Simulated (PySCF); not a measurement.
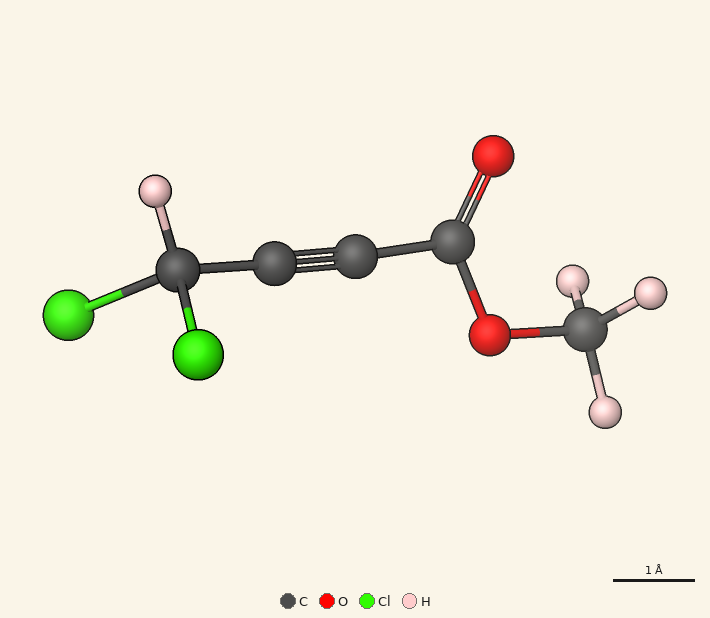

A ball-and-stick model of a molecule. Double and triple bonds are drawn as two and three sticks.

The geometry was computed by an optimisation with PBE0-D3(BJ)/def2-SVP. No frequency run is at hand to confirm it as a minimum.

Count the atoms of each element.

Answer. C5H4Cl2O2, 13 atoms: 5 carbon, 4 hydrogen, 2 chlorine and 2 oxygen.

Does it have rings?

Answer. It has no ring.

Write the SMILES.

Answer. COC(=O)C#CC(Cl)Cl

How many bonds of each kind are drawn?

Answer. 4 C–H, 3 C–O, 3 C–C, 2 C–Cl.

Name functional groups in it.

Answer. Among them: ester, alkyne, C–Cl bond.

The parts below concern this one geometry. Atoms keep their numbers from picture to picture.

**Geometry**

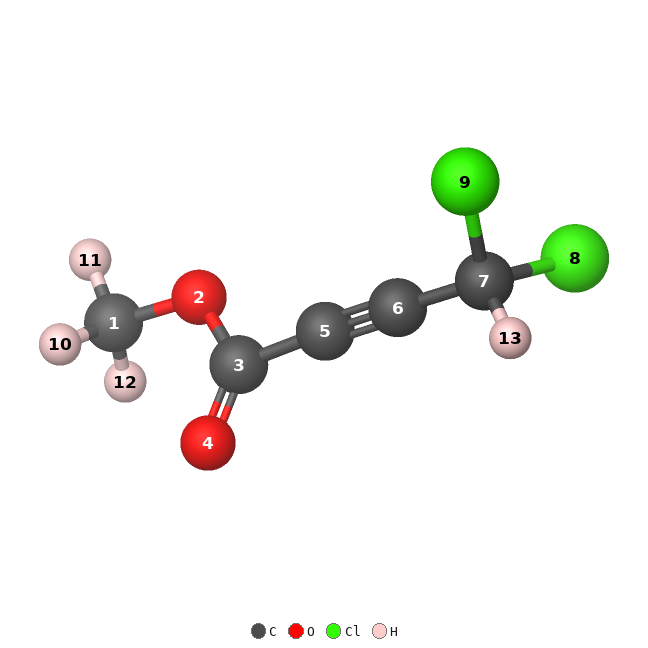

No frequency run is at hand to confirm it as a minimum.

What are the angles C1–O2–C3, O2–C1–H10, O2–C1–H11, O2–C1–H12, C3–C5–C6, O4–C3–C5, C5–C6–C7, C6–C7–Cl8, C6–C7–Cl9, C6–C7–H13, Cl8–C7–Cl9, Cl8–C7–H13?

```csv
angle,degrees
C1–O2–C3,115.5
O2–C1–H10,110.7
O2–C1–H11,106.1
O2–C1–H12,110.7
C3–C5–C6,176.8
O4–C3–C5,123.8
C5–C6–C7,179.1
C6–C7–Cl8,110.4
C6–C7–Cl9,110.5
C6–C7–H13,111.2
Cl8–C7–Cl9,111.5
Cl8–C7–H13,106.6
```

**NMR shielding**

The questions are on isotropic NMR shieldings of the C atoms. No frequency run is at hand to confirm it as a minimum. Properties computed with GIAO PBE0/pcSseg-1 NMR shielding, non-relativistic, IEF-PCM water (PySCF 2.14.0).

List the isotropic NMR shieldings of the C atoms.

```
atom  σ (ppm)
  C1    130.6
  C3     25.5
  C5     97.6
  C6    100.7
  C7    116.4
```

**Dipole moment**

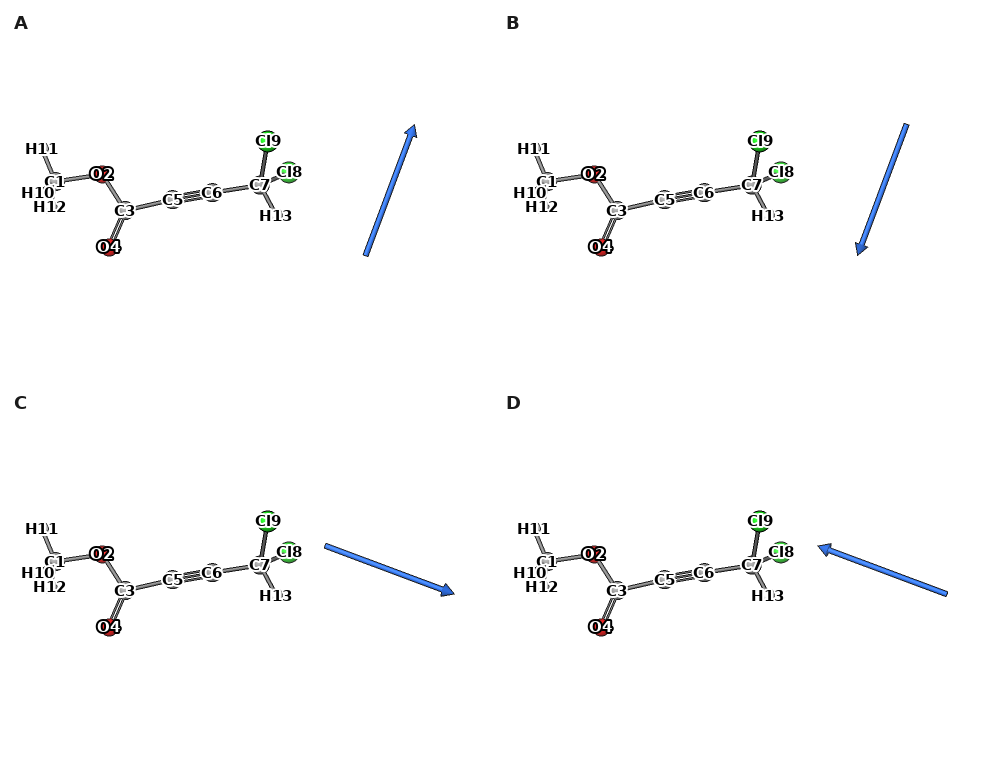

The same molecule four times, each with an arrow. No frequency run is at hand to confirm it as a minimum. Properties computed with PBE0/pcSseg-1 in water (IEF-PCM) (PySCF 2.14.0).

Which arrow points along the dipole moment, from the negative to the positive end?

Answer. D. The dipole moment is 1.37 D; it points from the side of H13 to the side of H11 (the outermost atoms at the two ends).

**Bond orders**

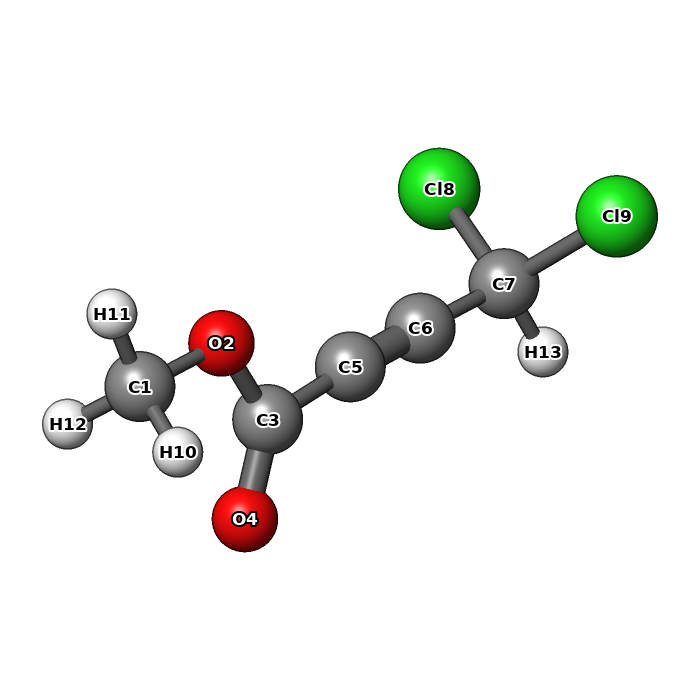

The thickness of each stick grows with its Mayer bond order. No frequency run is at hand to confirm it as a minimum. Computed with PBE0/pcSseg-1 in dichloromethane (IEF-PCM) (PySCF 2.14.0).

Which bond has the highest Mayer bond order?

Answer. C5–C6, 2.17, at a length of 1.211 Å.

List the Mayer bond orders of C1–O2, C1–H10, C1–H11, C1–H12, O2–C3, C3–O4, C3–C5, C5–C6, C6–C7, C7–Cl8, C7–Cl9, C7–H13. Atoms whose distances differ by more than 0.02 Å in this geometry are listed apart.

```json
{"bond": "C1–O2", "Mayer order": "0.84", "length (Å)": "1.419"}
{"bond": "C1–H10", "Mayer order": "0.96", "length (Å)": "1.100"}
{"bond": "C1–H11", "Mayer order": "0.96", "length (Å)": "1.096"}
{"bond": "C1–H12", "Mayer order": "0.96", "length (Å)": "1.100"}
{"bond": "O2–C3", "Mayer order": "1.15", "length (Å)": "1.330"}
{"bond": "C3–O4", "Mayer order": "1.88", "length (Å)": "1.202"}
{"bond": "C3–C5", "Mayer order": "1.04", "length (Å)": "1.453"}
{"bond": "C5–C6", "Mayer order": "2.17", "length (Å)": "1.211"}
{"bond": "C6–C7", "Mayer order": "0.90", "length (Å)": "1.447"}
{"bond": "C7–Cl8", "Mayer order": "1.05", "length (Å)": "1.782"}
{"bond": "C7–Cl9", "Mayer order": "1.05", "length (Å)": "1.784"}
{"bond": "C7–H13", "Mayer order": "0.89", "length (Å)": "1.098"}
```

Wall time of the runs with 13 atoms in the input: PBE0/pcSseg-1 NMR shielding (2 runs), 31 to 34 s each; PBE0-D3(BJ)/def2-SVP geometry optimisation, 90 s. They ran on one thread of Intel Xeon Platinum 8259CL. This isn't a like-for-like benchmark. The hosts were shared with other jobs, which can slow a run.
